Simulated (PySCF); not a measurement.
Run report: SiH$_{4}$, geometry relaxation

SiH$_{4}$, computed with RKS PBE0-D4/def2-TZVP, density fitting (PySCF 2.14.0).

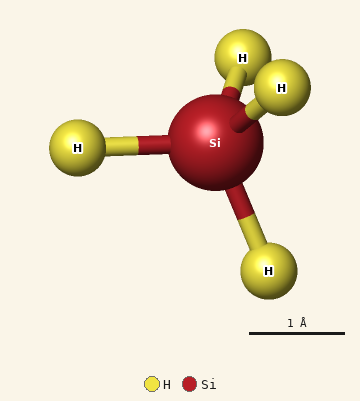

The input geometry (ball-and-stick view, seen at a tilt). Bond lengths as drawn: H–Si 1.48 to 1.50 Å.

**Key numbers**

- outcome: converged
- total energy: −7939.1212 eV
- largest force (length of the vector) at the end: 0.005 eV/Å
- hardware: 4 threads of Arm Neoverse V2, 23 GiB of memory available, shared host
- wall time: 4 s (CPU time 11 s)
- peak memory: 0.61 GiB

**Input**
```python
import json, numpy as np
from pyscf import gto, scf, dft, mp, cc
EV, BOHR = 27.211386245988, 0.529177210903
mol = gto.M(atom="""
H -0.029419 0.792675 -0.081848
Si -0.985467 0.998455 1.060631
H -0.269893 1.803383 2.077756
H -2.153630 1.729874 0.519293
H -1.373245 -0.325553 1.594778
""", basis="def2-tzvp", charge=0, spin=0, max_memory=8670, verbose=0)
def mean_field(mol, dm=None):
    mf = dft.RKS(mol, xc="pbe0").density_fit()
    mf.conv_tol = 1e-9; mf.grids.level = 4
    mf.kernel(dm0=dm)
    if not mf.converged: mf = mf.newton().run(mf.mo_coeff, mf.mo_occ)
    assert mf.converged
    return mf
def d4(mol):
    from pyscf.dispersion.dftd4 import DFTD4Dispersion
    real = gto.M(atom=[(mol.atom_pure_symbol(i), mol.atom_coord(i)) for i in range(5)], unit='B', charge=mol.charge, spin=None, basis='def2-svp', verbose=0)
    r = DFTD4Dispersion(real, xc="pbe0", atm=True).get_dispersion(grad=True); return r["energy"], r["gradient"]
def energy_and_gradient(mol, dm=None):
    mf = mean_field(mol, dm); e, g = d4(mol)
    return mf, (mf.e_tot + e) * EV, (mf.nuc_grad_method().kernel()[:5] + g) * EV / BOHR
out = {}
# rational-function steps on a BFGS-updated Hessian; the first Hessian (eV/A^2) comes from GFN2-xTB
H = np.load("h0.npy"); x = mol.atom_coords(unit="A").ravel(); dm = old = None; trust = 0.2; steps = []
for it in range(90):
    mol.set_geom_(x.reshape(-1, 3), unit="A"); mf, e, g = energy_and_gradient(mol, dm); g = g.ravel(); dm = mf.make_rdm1()
    print(f"relax step {it + 1}: E = {e:.6f} eV, largest force component {abs(g).max():.4f} eV/A", flush=True); steps.append([e, x.reshape(-1, 3).tolist(), (-g).reshape(-1, 3).tolist()])
    if abs(g).max() < 0.008: out['converged'] = True; break
    if old is not None:
        s, z = x - old[0], g - old[1]
        if s @ z > 1e-8: H = H + np.outer(z, z) / (s @ z) - np.outer(H @ s, H @ s) / (s @ H @ s)
        trust = max(0.03, trust / 2) if e > old[2] + 1e-4 else min(0.35, trust * 1.3)
    w, V = np.linalg.eigh(H); w = np.maximum(abs(w), 0.08); f = V.T @ g; M = np.diag(np.append(w, 0.0)); M[-1, :-1] = M[:-1, -1] = f
    dx = V @ (-f / (w - np.linalg.eigvalsh(M)[0])); big = np.linalg.norm(dx.reshape(-1, 3), axis=1).max(); dx *= min(1, trust / big)
    old = (x, g, e); x = x + dx
out.update(energy=e, forces=steps[-1][2], positions=steps[-1][1], steps=steps)
out['s2'] = mf.spin_square()[0]; out['nelec'] = mol.nelec
print(f"Total energy {out['energy']:.6f} eV, <S^2> {out['s2']:.4f}")
json.dump(out, open("out.json", "w"), default=float)
```

Launch command:
```bash
OMP_NUM_THREADS=4 python run.py
```

**What the program printed**
```
relax step 1: E = -7939.106071 eV, largest force component 0.5621 eV/A
relax step 2: E = -7939.119890 eV, largest force component 0.1948 eV/A
relax step 3: E = -7939.121150 eV, largest force component 0.0186 eV/A
relax step 4: E = -7939.121161 eV, largest force component 0.0054 eV/A
```

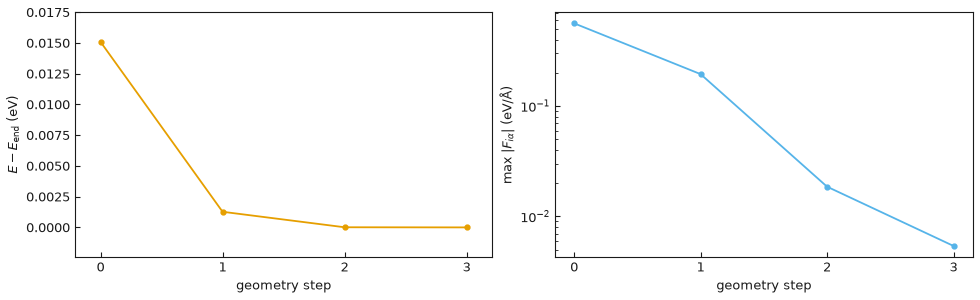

Progress of the relaxation, step by step (the first geometry is step 0 here and step 1 in the log).

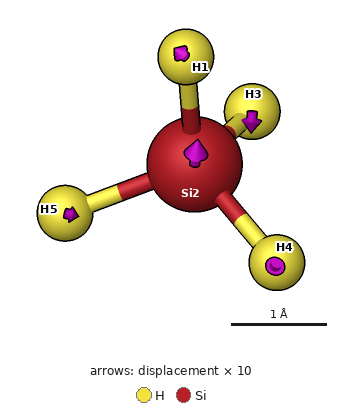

The starting structure with the displacements as pink arrows, magnified 10 times (ball-and-stick view, seen at a tilt). The two geometries are laid on each other by the best rigid fit. The atom that moves furthest after the best rigid fit is Si2 (0.035 Å). Largest moves by element: Si 0.035 Å, H 0.025 Å. Among the contacts that change: H1–Si2 1.504 → 1.485 Å. Among the angles that change: H1–Si2–H3 106.8° → 109.5°, H4–Si2–H5 111.5° → 109.5°. The energy falls by 0.015 eV in 3 geometry steps. Largest force component: 0.56 eV/Å at the start, 0.0054 eV/Å at the end. (Atoms are counted from 1 in the order of the input.)

```
Total energy -7939.121161 eV, <S^2> 0.0000
```

**Trajectory as extended XYZ (Å, eV, eV/Å), 4 frames, from step=1 to step=4**
```
5
Properties=species:S:1:pos:R:3:forces:R:3 step=1 energy=-7939.10607
H    -0.0294    0.7927   -0.0818   -0.1882  -0.0176   0.2204
Si   -0.9855    0.9985    1.0606    0.4911  -0.0057  -0.5621
H    -0.2699    1.8034    2.0778   -0.1016   0.0215   0.1303
H    -2.1536    1.7299    0.5193   -0.1181   0.0222   0.1164
H    -1.3732   -0.3256    1.5948   -0.0831  -0.0205   0.0950
5
Properties=species:S:1:pos:R:3:forces:R:3 step=2 energy=-7939.11989
H    -0.0199    0.7755   -0.0936    0.0792  -0.0086  -0.0946
Si   -0.9563    0.9991    1.0271   -0.1670   0.0302   0.1948
H    -0.2970    1.8029    2.0906    0.0149  -0.0217  -0.0471
H    -2.1604    1.7289    0.5483    0.0465  -0.0202  -0.0220
H    -1.3780   -0.3076    1.5983    0.0265   0.0202  -0.0310
5
Properties=species:S:1:pos:R:3:forces:R:3 step=3 energy=-7939.12115
H    -0.0218    0.7688   -0.0920   -0.0094   0.0045   0.0116
Si   -0.9625    1.0003    1.0343    0.0110  -0.0186  -0.0140
H    -0.2891    1.8044    2.0847    0.0031   0.0056   0.0048
H    -2.1564    1.7307    0.5399   -0.0050   0.0048  -0.0018
H    -1.3819   -0.3055    1.6037    0.0003   0.0037  -0.0006
5
Properties=species:S:1:pos:R:3:forces:R:3 step=4 energy=-7939.12116
H    -0.0217    0.7726   -0.0918    0.0013  -0.0010  -0.0016
Si   -0.9624    0.9996    1.0342    0.0004   0.0054  -0.0001
H    -0.2902    1.8038    2.0859   -0.0008  -0.0011  -0.0002
H    -2.1573    1.7300    0.5409    0.0001  -0.0009   0.0007
H    -1.3801   -0.3073    1.6014   -0.0010  -0.0024   0.0013
```
